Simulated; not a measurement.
**Simulated STM of Co(0001)-(√3×√3)R30°-Te, hcp site**

Wanted: filled- and empty-state images of Co(0001)-(√3×√3)R30°-Te, hcp site.

Calculated with an electronic-structure code; plane-wave DFT, PBE-D3(BJ), built-in PAW, in the first sound run; inputs show where later runs differ.

## 1. Set-up

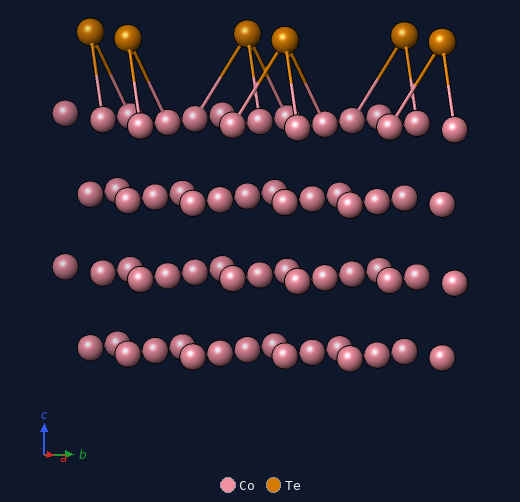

The starting structure, seen from the side, with the c axis up (cobalt pink, tellurium orange). 2×2×1 cells are drawn. Bonds to atoms that aren't drawn are left out. Some periodic images of atoms are drawn too.

The cell holds 13 atoms: 12 Co and 1 Te. Cell: a = 4.347 Å, b = 4.347 Å, c = 25.376 Å, α = 90.0°, β = 90.0°, γ = 60.0°. Vacuum lies along c.

Structure file:

```cif
data_structure
_symmetry_space_group_name_H-M 'P 1'
_symmetry_Int_Tables_number 1
_cell_length_a 4.3474
_cell_length_b 4.3474
_cell_length_c 25.3758
_cell_angle_alpha 90.000
_cell_angle_beta 90.000
_cell_angle_gamma 60.000
_cell_volume 415.36
loop_
_atom_site_label
_atom_site_type_symbol
_atom_site_fract_x
_atom_site_fract_y
_atom_site_fract_z
_atom_site_occupancy
Co1 Co 0.00000 0.33333 0.33496 1
Co2 Co 0.33333 0.66667 0.33496 1
Co3 Co 0.66667 0.00000 0.33496 1
Co4 Co 0.00000 0.00000 0.41518 1
Co5 Co 0.33333 0.33333 0.41518 1
Co6 Co 0.66667 0.66667 0.41518 1
Co7 Co 0.00000 0.33333 0.49540 1
Co8 Co 0.33333 0.66667 0.49540 1
Co9 Co 0.66667 0.00000 0.49540 1
Co10 Co 0.00000 0.00000 0.57562 1
Co11 Co 0.33333 0.33333 0.57562 1
Co12 Co 0.66667 0.66667 0.57562 1
Te13 Te 0.66667 0.00000 0.66504 1
```

## 2. Relaxing the slab

The structure is relaxed first, because levels and dipoles at a surface follow the positions of the outer atoms.

Contents of input.yaml:

```yaml
crystal:
  lattice:
    - [4.347447527, 0.0, 0.0]
    - [2.1737237635, 3.765, 0.0]
    - [0.0, 0.0, 25.3758277229]
  atoms:
    - { symbol: Co, position: [0.0, 0.33333333, 0.334964443], spin: 1.7 }
    - { symbol: Co, position: [0.33333333, 0.66666667, 0.334964443], spin: 1.7 }
    - { symbol: Co, position: [0.66666667, 0.0, 0.334964443], spin: 1.7 }
    - { symbol: Co, position: [0.0, 0.0, 0.4151829101], spin: 1.7 }
    - { symbol: Co, position: [0.33333333, 0.33333333, 0.4151829101], spin: 1.7 }
    - { symbol: Co, position: [0.66666667, 0.66666667, 0.4151829101], spin: 1.7 }
    - { symbol: Co, position: [0.0, 0.33333333, 0.4954013771], spin: 1.7 }
    - { symbol: Co, position: [0.33333333, 0.66666667, 0.4954013771], spin: 1.7 }
    - { symbol: Co, position: [0.66666667, 0.0, 0.4954013771], spin: 1.7 }
    - { symbol: Co, position: [0.0, 0.0, 0.5756198442], spin: 1.7 }
    - { symbol: Co, position: [0.33333333, 0.33333333, 0.5756198442], spin: 1.7 }
    - { symbol: Co, position: [0.66666667, 0.66666667, 0.5756198442], spin: 1.7 }
    - { symbol: Te, position: [0.6666666667, 1.0, 0.665035557] }
magnetization:
  spin_polarized: true
kpoints:
  mp_grid: { grid: [7, 7, 1] }
hamiltonian:
  xc: pbe
  dispersion: d3bj
scf:
  occupations: { method: fermi_dirac, width: 0.1 }
  convergence: { dr2_threshold: 1.0e-08 }
efield:
  axis: 3
  dipole_correction: true
  ramp_position: 0.97
  ramp_width: 0.06
relax:
  f_tol: 0.015
  max_steps: 90
  constraints: [{ sites: [0, 1, 2, 3, 4, 5] }]
output:
  write_potential: true
  write_density: true
  volumetric_format: npy
```

On the command line:

```console
dft run input.yaml --threads 8 --pin off --max-ram 12288MiB --backend cpu --events-out ev --progress --plain --runs-dir out
```

Numbers of over 12 decimals in the logs are rounded to 6 here.

The log of the run:

```text
Engine: dft, x86_64-unknown-linux-gnu
Pseudopotentials: kind: paw
Pseudopotential: Co, paw, valence charge 17, recommended cutoff 420 eV (normal), Co.paw
Pseudopotential: Te, paw, valence charge 16, recommended cutoff 420 eV (normal), Te.paw
Functional definition: PBE
  parameter kappa = 0.804
  parameter beta = 0.066725
  exchange = pbe_x(kappa = kappa, mu = beta*pi^2/3)
  correlation = pbe_c(beta = beta)
Crystal: 13 atoms, lattice volume = 415.355 Å³
Basis set: ecut = 420 eV, 8143 PW (Γ), exchange–correlation on 60×60×360 points (8 copies of the dense FFT grid, shifted against one another)
Bands: 145, of which v1, the nominal top of the filled ones, is band 110 counted from 1 (109 counted from 0)
Symmetry: 6 space group operations
k-points: 8 of 49 (time reversal used)
Non-local potential: Co, projectors of the file, l = 0: 3, l = 1: 2, l = 2: 3, l = 3: 1
Non-local potential: Te, projectors of the file, l = 0: 2, l = 1: 2, l = 2: 2, l = 3: 2
PAW form: soft (Blöchl's): semilocal exchange-correlation on the pseudo side does not see the compensation charge
PAW one-centre angular grid: Co, 590 points (default); XC on 64 Gauss nodes
PAW one-centre angular grid: Te, 590 points (default); XC on 64 Gauss nodes
Initial density: superposition of atomic densities (neutral atoms: chi_scale 0, normalization atom)
Starting moments: Σ|m| = 20.4 μB on 12 of 13 sites
Initial wavefunctions: pseudopotential atomic-orbital guess
Functional: x = pbe(κ = 0.804, μ = 0.219515), c = pbe(β = 0.066725)
SCF iter   1: F=—  HF=-68489.451064 eV  |F-HF|=—  |Δ(HF+E_count)|=         —  Δρ=4.10e-2 (↑1.37e-2 ↓4.10e-2)  dr2=5.77e1  dr2_m=1.41e0  M=19.626 μB ∫|m|=20.606 μB  β_m=1.00  ethr=3.10e-3  p=-0.000 e·Å  D=-1.05e-6 V/Å  ΔV_dip=0.00 eV  dr2_dipole=1.33e1  V_vac-E_F(+/−)=7.14/7.14 eV  ⟨swp⟩=10.1  Hψ=11787  notcnv=0  defer=130
Mixer restart at iter 1: flushing history
efield: sawtooth ramp at fractional position 0.9700 (set: `efield.ramp_position`, or a place that a band, a saddle search or an elastic batch's reference lends), width 0.0600; the density the first Hamiltonian is built on has a dipole p = -0.000 e·Å; the dipole correction subtracts the counter field D = -1.05e-6 V/Å, which shifts the + side's vacuum level by +0.00 eV against the − side's; the planar-averaged density in the ramp window peaks in size at 7.1e-6 e/Å³
preconditioner: auto → LDOS  [metal: Δε(μ)=0.003 eV  Ē_g=7.120 eV  σ=0.100 eV  W_gap=0.01  n_scr=108 (ndim 8)  ℏωp=19.5 eV  f_vac=0.554  D(μ)=15.31/eV (n_scr^D=110)]
spin=Collinear: LDOS preconditioning applied to the charge; magnetization (m = ρ↑ − ρ↓) channel mixes plain (no charge-response kernel on spin).
SCF iter   2: F=—  HF=-68487.330938 eV  |F-HF|=—  |Δ(HF+E_count)|=    2.12e0  Δρ=1.29e-2 (↑1.29e-2 ↓8.07e-3)  dr2=1.26e1  dr2_m=1.70e-1  M=19.552 μB ∫|m|=21.435 μB  β_m=0.36  ethr=3.10e-3  p=0.041 e·Å  D=1.79e-2 V/Å  ΔV_dip=-0.45 eV  dr2_dipole=3.61e0  V_vac-E_F(+/−)=5.97/6.42 eV  ⟨swp⟩=2.2  Hψ=3829  notcnv=0  defer=219
density mixer auto → msr1: a metal under ldos (density of states about μ 2.86 of a free-electron gas's, 108 screened modes)
SCF iter   3: F=—  HF=-68492.036212 eV  |F-HF|=—  |Δ(HF+E_count)|=    4.71e0  Δρ=4.12e-3 (↑4.04e-3 ↓4.12e-3)  dr2=6.49e-1  dr2_m=2.51e-2  M=19.761 μB ∫|m|=21.869 μB  β_m=0.40  ethr=3.10e-3  p=0.066 e·Å  D=2.87e-2 V/Å  ΔV_dip=-0.73 eV  dr2_dipole=1.39e-1  V_vac-E_F(+/−)=5.04/5.77 eV  ⟨swp⟩=2.2  Hψ=2985  notcnv=0  defer=227
SCF iter   4: F=—  HF=-68494.081848 eV  |F-HF|=—  |Δ(HF+E_count)|=    2.05e0  Δρ=3.17e-3 (↑3.17e-3 ↓3.12e-3)  dr2=1.98e-1  dr2_m=2.12e-2  M=19.985 μB ∫|m|=22.090 μB  β_m=0.67  ethr=2.95e-4  p=0.065 e·Å  D=2.83e-2 V/Å  ΔV_dip=-0.72 eV  dr2_dipole=8.58e-2  V_vac-E_F(+/−)=4.68/5.40 eV  ⟨swp⟩=2.2  Hψ=3557  notcnv=0  defer=233
SCF iter   5: F=—  HF=-68494.818749 eV  |F-HF|=—  |Δ(HF+E_count)|=         —  Δρ=2.80e-3 (↑2.80e-3 ↓1.60e-3)  dr2=8.69e-2  dr2_m=1.10e-2  M=20.189 μB ∫|m|=22.210 μB  β_m=0.67  ethr=9.00e-5  p=0.038 e·Å  D=1.65e-2 V/Å  ΔV_dip=-0.42 eV  dr2_dipole=3.00e-2  V_vac-E_F(+/−)=4.72/5.14 eV  ⟨swp⟩=2.1  Hψ=4126  notcnv=0  defer=245
SCF iter   6: F=—  HF=-68494.889184 eV  |F-HF|=—  |Δ(HF+E_count)|=   7.04e-2  Δρ=9.92e-4 (↑7.07e-4 ↓9.92e-4)  dr2=7.54e-3  dr2_m=8.80e-4  M=20.081 μB ∫|m|=22.111 μB  β_m=0.65  ethr=3.95e-5  p=0.028 e·Å  D=1.22e-2 V/Å  ΔV_dip=-0.31 eV  dr2_dipole=6.71e-4  V_vac-E_F(+/−)=4.75/5.06 eV  ⟨swp⟩=2.1  Hψ=3616  notcnv=0  defer=243
SCF iter   7: F=—  HF=-68494.893073 eV  |F-HF|=—  |Δ(HF+E_count)|=   3.89e-3  Δρ=5.89e-4 (↑4.76e-4 ↓5.89e-4)  dr2=3.13e-3  dr2_m=2.63e-4  M=20.065 μB ∫|m|=22.099 μB  β_m=0.63  ethr=3.43e-6  p=0.027 e·Å  D=1.16e-2 V/Å  ΔV_dip=-0.29 eV  dr2_dipole=2.65e-4  V_vac-E_F(+/−)=4.74/5.03 eV  ⟨swp⟩=3.2  Hψ=4907  notcnv=0  defer=240
SCF iter   8: F=—  HF=-68494.895172 eV  |F-HF|=—  |Δ(HF+E_count)|=   2.10e-3  Δρ=2.90e-4 (↑2.50e-4 ↓2.90e-4)  dr2=5.19e-4  dr2_m=1.21e-4  M=20.042 μB ∫|m|=22.083 μB  β_m=0.68  ethr=1.42e-6  p=0.024 e·Å  D=1.06e-2 V/Å  ΔV_dip=-0.27 eV  dr2_dipole=7.97e-6  V_vac-E_F(+/−)=4.73/5.00 eV  ⟨swp⟩=2.0  Hψ=3733  notcnv=0  defer=241
SCF iter   9: F=—  HF=-68494.895425 eV  |F-HF|=—  |Δ(HF+E_count)|=   2.53e-4  Δρ=1.22e-4 (↑8.39e-5 ↓1.22e-4)  dr2=2.07e-4  dr2_m=5.26e-6  M=20.034 μB ∫|m|=22.080 μB  β_m=0.56  ethr=2.36e-7  p=0.024 e·Å  D=1.05e-2 V/Å  ΔV_dip=-0.27 eV  dr2_dipole=1.23e-6  V_vac-E_F(+/−)=4.72/4.99 eV  ⟨swp⟩=2.5  Hψ=4039  notcnv=0  defer=241
SCF iter  10: F=—  HF=-68494.895402 eV  |F-HF|=—  |Δ(HF+E_count)|=   2.26e-5  Δρ=2.81e-5 (↑2.81e-5 ↓2.37e-5)  dr2=5.29e-6  dr2_m=1.75e-6  M=20.033 μB ∫|m|=22.080 μB  β_m=0.57  ethr=9.42e-8  p=0.024 e·Å  D=1.03e-2 V/Å  ΔV_dip=-0.26 eV  dr2_dipole=7.91e-9  V_vac-E_F(+/−)=4.72/4.98 eV  ⟨swp⟩=2.0  Hψ=3218  notcnv=0  defer=242
SCF iter  11: F=—  HF=-68494.895407 eV  |F-HF|=—  |Δ(HF+E_count)|=   4.22e-6  Δρ=1.64e-5 (↑1.64e-5 ↓1.47e-5)  dr2=8.55e-7  dr2_m=5.72e-7  M=20.033 μB ∫|m|=22.081 μB  β_m=0.61  ethr=2.41e-9  p=0.024 e·Å  D=1.03e-2 V/Å  ΔV_dip=-0.26 eV  dr2_dipole=4.07e-10  V_vac-E_F(+/−)=4.72/4.98 eV  ⟨swp⟩=3.6  Hψ=4786  notcnv=0  defer=241
SCF iter  12: F=—  HF=-68494.895411 eV  |F-HF|=—  |Δ(HF+E_count)|=   4.30e-6  Δρ=5.77e-6 (↑5.51e-6 ↓5.77e-6)  dr2=1.61e-7  dr2_m=9.04e-8  M=20.033 μB ∫|m|=22.082 μB  β_m=0.64  ethr=3.89e-10  p=0.024 e·Å  D=1.03e-2 V/Å  ΔV_dip=-0.26 eV  dr2_dipole=2.35e-8  V_vac-E_F(+/−)=4.72/4.98 eV  ⟨swp⟩=2.4  Hψ=3988  notcnv=0  defer=241
[...]
density mixer auto → msr1: a metal under ldos (density of states about μ 2.68 of a free-electron gas's, 108 screened modes)
SCF iter   3: F=—  HF=-68495.254368 eV  |F-HF|=—  |Δ(HF+E_count)|=   1.37e-6  Δρ=1.88e-5 (↑1.88e-5 ↓1.32e-5)  dr2=4.30e-6  dr2_m=5.23e-7  M=19.308 μB ∫|m|=21.334 μB  β_m=0.67  ethr=5.01e-9  p=0.044 e·Å  D=1.92e-2 V/Å  ΔV_dip=-0.49 eV  dr2_dipole=1.64e-6  V_vac-E_F(+/−)=4.49/4.98 eV  ⟨swp⟩=2.0  Hψ=3112  notcnv=0  defer=248
SCF iter   4: F=—  HF=-68495.254371 eV  |F-HF|=—  |Δ(HF+E_count)|=   2.39e-6  Δρ=1.09e-5 (↑6.97e-6 ↓1.09e-5)  dr2=1.20e-6  dr2_m=1.34e-7  M=19.308 μB ∫|m|=21.334 μB  β_m=0.62  ethr=1.95e-9  p=0.044 e·Å  D=1.92e-2 V/Å  ΔV_dip=-0.49 eV  dr2_dipole=1.85e-7  V_vac-E_F(+/−)=4.49/4.98 eV  ⟨swp⟩=2.0  Hψ=4055  notcnv=0  defer=248
SCF iter   5: F=—  HF=-68495.254371 eV  |F-HF|=—  |Δ(HF+E_count)|=   1.27e-7  Δρ=8.34e-6 (↑8.34e-6 ↓4.22e-6)  dr2=3.35e-7  dr2_m=1.18e-7  M=19.308 μB ∫|m|=21.334 μB  β_m=0.63  ethr=5.46e-10  p=0.044 e·Å  D=1.92e-2 V/Å  ΔV_dip=-0.49 eV  dr2_dipole=5.80e-8  V_vac-E_F(+/−)=4.49/4.98 eV  ⟨swp⟩=2.9  Hψ=4645  notcnv=0  defer=248
SCF iter   6: F=—  HF=-68495.254371 eV  |F-HF|=—  |Δ(HF+E_count)|=   1.73e-7  Δρ=3.41e-6 (↑3.41e-6 ↓1.93e-6)  dr2=3.53e-8  dr2_m=2.41e-8  M=19.308 μB ∫|m|=21.334 μB  β_m=0.75  ethr=1.52e-10  p=0.044 e·Å  D=1.92e-2 V/Å  ΔV_dip=-0.49 eV  dr2_dipole=6.83e-9  V_vac-E_F(+/−)=4.49/4.98 eV  ⟨swp⟩=2.7  Hψ=3585  notcnv=0  defer=248
SCF iter   7: F=—  HF=-68495.254371 eV  |F-HF|=—  |Δ(HF+E_count)|=   3.58e-8  Δρ=1.68e-6 (↑1.68e-6 ↓1.30e-6)  dr2=3.83e-8  dr2_m=1.47e-9  M=19.308 μB ∫|m|=21.334 μB  β_m=0.61  ethr=1.61e-11  p=0.044 e·Å  D=1.92e-2 V/Å  ΔV_dip=-0.49 eV  dr2_dipole=6.83e-9  V_vac-E_F(+/−)=4.49/4.98 eV  ⟨swp⟩=2.6  Hψ=3885  notcnv=0  defer=248
SCF iter   8: F=—  HF=-68495.254371 eV  |F-HF|=—  |Δ(HF+E_count)|=   7.55e-9  Δρ=5.85e-7 (↑5.85e-7 ↓3.69e-7)  dr2=1.46e-9  dr2_m=5.25e-10  M=19.308 μB ∫|m|=21.334 μB  β_m=0.58  ethr=1.61e-11  p=0.044 e·Å  D=1.92e-2 V/Å  ΔV_dip=-0.49 eV  dr2_dipole=2.63e-12  V_vac-E_F(+/−)=4.49/4.98 eV  ⟨swp⟩=2.1  Hψ=3282  notcnv=0  defer=248
SCF iter   9: F=-68495.254371 eV  HF=-68495.254371 eV  |F-HF|=3.99e-9  |Δ(HF+E_count)|=   6.87e-9  Δρ=6.84e-7 (↑2.82e-7 ↓6.84e-7)  dr2=6.65e-9  dr2_m=2.82e-10  M=19.308 μB ∫|m|=21.334 μB  ethr=1.00e-12  p=0.044 e·Å  D=1.92e-2 V/Å  ΔV_dip=-0.49 eV  dr2_dipole=7.61e-10  V_vac-E_F(+/−)=4.49/4.98 eV  ⟨swp⟩=6.0  Hψ=13728  notcnv=0
SCF 5 converged in 9 iterations: F = -68495.254371 eV  dr2 = 6.65e-9
relax step   5: F+E_penalty+E_count = -68495.25437104 eV  Δ(F+E_penalty+E_count) = -5.783e-5 eV  max|allowed force component| = 1.874e-3 eV/Å  Δτ_max = 0.0014 Å  (9 SCF iters, accepted)
NSCF: frozen V_eff on 8 k-points
the band table was solved once a step of the walk had ended and its energy, with any forces and stress, was formed, with the checks that follow a solve (11957 applications of the Hamiltonian). They found nothing against the state; the energy, forces and stress were not computed again (output.eigenvalues in the input reference)
WARN: The output density's exchange-correlation potential varies sharply where the density is thin. Do not read a vacuum level from v_tot or v_xc, or from such a field of the output density. On a cell that repeats whose density bears no net charge and no dipole along the vacuum's axis use v_es (v_loc + v_h of the components); under efield.dipole_correction with no amplitude use v_es + v_field, which holds any externa [...]
SCF converged after 9 iterations
Magnetization: 19.3080 μB (119.6540 up, 100.3460 down)
Absolute magnetization: 21.3427 μB (∫|ρ↑−ρ↓|, with the PAW one-centre terms)
Spin contamination: 0.4473 ħ² per cell (⟨S²⟩ above its minimum at these occupations)
Per-site moments (μB) at R_I (Å): [(1.817064, 1.030734), (1.817064, 1.030734), (1.816044, 1.030734), (1.730432, 1.017461), (1.730432, 1.017461), (1.730432, 1.017461), (1.613582, 0.999488), (1.613582, 0.999488), (1.684237, 1.004366), (1.539460, 0.999488), (1.539460, 0.999488), (1.539460, 0.999488), (-0.024839, 1.032102)]
Free energy (F): -68495.254371 eV
Harris-Foulkes:  -68495.254371 eV  (|F-HF|=3.99e-9)
Internal energy: -68494.803183 eV  (E = F + TS)
E sigma→0 (E₀):  -68495.028777 eV
Entropy (-TS):   -0.451188 eV (-34.707 meV/atom)
Fermi energy:    3.734763 eV
Dipole field:    D = 0.019131 V/Å  (p = 0.043914 e·Å, saw-weighted, corrected)
Work function:   Φ+ = 4.4943 eV   Φ− = 4.9797 eV
Levels:          The Fermi level and band energies are counted from a zero that moves with the ramp; work functions are not
--- Per-component energies (eV) ---
  E_band       = -6310.392212
  E_kinetic    = 5613.663212
  E_local      = -522992.221981  (includes V_loc(G=0)·N_el)
  E_nonlocal   = 5151.260713
  E_hartree    = 257362.143829
  E_xc         = -2024.537263
  E_vxc        = -2555.605092  (∫ρ·V_xc dr)
  E_paw        = -22851.585252  (= ΣΔE_a)
  E_vpaw       = -6255.197576  (= ΣTr[D̂ρ^β])
  E_aug_tail   = 0.000742  (compensation charges beyond the density's cutoff)
  E_efield     = 0.000420  (sawtooth field / dipole correction)
  E_vefield    = 3.406254  (∫n·V_field dr)
  E_ewald      = 211250.714882
  E_disp       = -4.242487  (pairwise vdW)
  E_smearing   = -0.451188  (= −TS)
  E_closure    = 0.000000  (closes the sum)
  Σ components = -68495.254371   (vs F -68495.254371, Δ=0.00e0)
--- Forces (eV/Å), atoms counted from 1 ---
  atom   1  Co     0.00000000     0.00000000     0.57524557
  atom   2  Co     0.00000000    -0.00000000     0.57524557
  atom   3  Co     0.00000000     0.00000000     0.57497285
  atom   4  Co    -0.05091863     0.00000000    -0.57608670
  atom   5  Co     0.02545931    -0.04409683    -0.57608670
  atom   6  Co     0.02545931     0.04409683    -0.57608670
  atom   7  Co     0.00000000     0.00000000     0.00187401
  atom   8  Co     0.00000000    -0.00000000     0.00187401
  atom   9  Co     0.00000000     0.00000000    -0.00057737
  atom  10  Co    -0.00082216    -0.00000000    -0.00022042
  atom  11  Co     0.00041108    -0.00071201    -0.00022042
  atom  12  Co     0.00041108     0.00071201    -0.00022042
  atom  13  Te     0.00000000     0.00000000     0.00031518
  max |Σ_I F_I| component: 2.84e-5 eV/Å
--- Band table (eV; the first three rows and the last of 16) ---
  k-point 0 ↑: bands = [... 106 lower, 2.4445, 2.4467, 2.5790, 2.5790, 2.6796, 2.6796, 2.8447, 2.8447, ... 31 higher]
  k-point 1 ↑: bands = [... 106 lower, 2.4227, 2.4904, 2.5311, 2.6224, 2.6273, 2.6867, 2.8602, 2.8724, ... 31 higher]
  k-point 2 ↑: bands = [... 106 lower, 2.4576, 2.5954, 2.6556, 2.6971, 2.7210, 2.8124, 2.9154, 2.9229, ... 31 higher]
  k-point 7 ↓: bands = [... 106 lower, 4.3409, 4.3491, 4.4237, 4.5013, 4.5408, 4.5523, 4.6020, 4.6173, ... 31 higher]
--- Relaxed structure (5 steps of the walk, 5 accepted, 0 SCFs on fresh bases) ---
  F+E_penalty+E_count = -68495.25437104 eV   max|allowed force component| = 1.874e-3 eV/Å
  atoms:
    - { symbol: Co, position: [-2.7755575615628914e-17, 0.333333, 0.334964443] }
    - { symbol: Co, position: [0.333333, 0.666667, 0.334964443] }
    - { symbol: Co, position: [0.666667, 0.0, 0.334964443] }
    - { symbol: Co, position: [-1.6666667277056908e-9, 0.0, 0.4151829101] }
    - { symbol: Co, position: [0.333333, 0.333333, 0.4151829101] }
    - { symbol: Co, position: [0.666667, 0.666667, 0.4151829101] }
    - { symbol: Co, position: [-2.7755575615628914e-17, 0.333333, 0.493840] }
    - { symbol: Co, position: [0.333333, 0.666667, 0.493840] }
    - { symbol: Co, position: [0.666667, 0, 0.495080] }
    - { symbol: Co, position: [0.00950452, 0.0, 0.570953] }
    - { symbol: Co, position: [0.323829, 0.342838, 0.570953] }
    - { symbol: Co, position: [0.666667, 0.657162, 0.570953] }
    - { symbol: Te, position: [0.666667, 1.000000, 0.650150] }
```

Run time: 94 s. Hardware: 8 threads of Intel Xeon Platinum 8175M at 2.50GHz (Skylake/Cascade Lake), shared host; peak memory 2.9 GiB.

(Part 1 of 3 ends here.)

[Logs are printed without paths, hosts, clocks, repeated set-up lines and the standing remarks that a program may print on its own settings, such as how far it seeks lower states.]

[Hosts, paths, dates, database ids (printed as entryN), source tags and the programs' standing remarks are cut or masked in the printed files.]
